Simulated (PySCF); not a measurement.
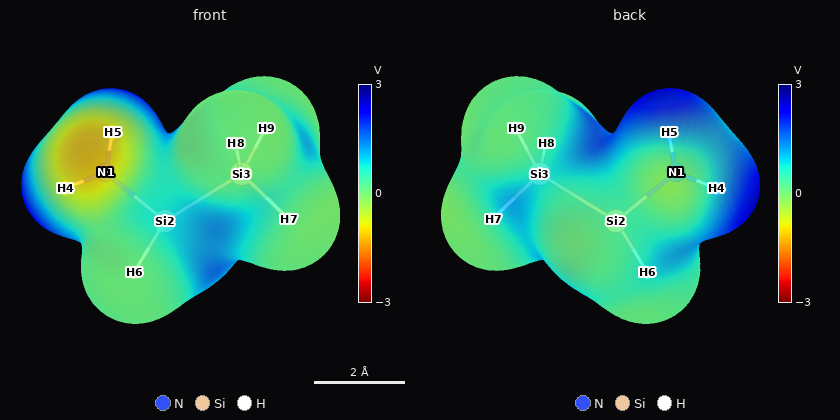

*H₆NSi₂ (doublet). The molecular electrostatic potential painted on the density surface at 0.004 e/bohr³, seen from the front and from behind; red is negative and blue positive.*

Geometry: GFN2-xTB.

Method: PySCF 2.14.0, density-fitted response routines, UKS B3LYP, pcH-1 on H N Si, non-relativistic, mean-field spin-orbit, GIAO.

Input

```
{"job": {"kind": "epr", "basis": "pcH-1"}, "charge": 0, "multiplicity": 2}
N     -1.773212     0.305715     0.040108
Si    -0.495297    -0.861841     0.185827
Si     1.519486     0.127030    -0.213365
H     -2.698346     0.090746     0.373363
H     -1.832087     0.876429    -0.787515
H     -0.824595    -1.446197     1.498464
H      2.538202    -0.908174    -0.000524
H      2.011227     1.311053     0.510619
H      1.568183     0.511233    -1.632157
```

Launched as:

```sh
OMP_NUM_THREADS=1 python probes_run.py task.json out
```

Question: Describe the electrostatic potential map.

Answer: The most negative region (about −1.3 V) lies over N1, the most positive (about +2.5 V) over H4 and H5. N1 is a likely acceptor of a hydrogen bond.

Time and hardware: the PySCF run behind this (9 atoms in its input) took 27 s on one thread of Arm Neoverse N1, with a peak memory of 0.59 GiB. The host was shared with other jobs.
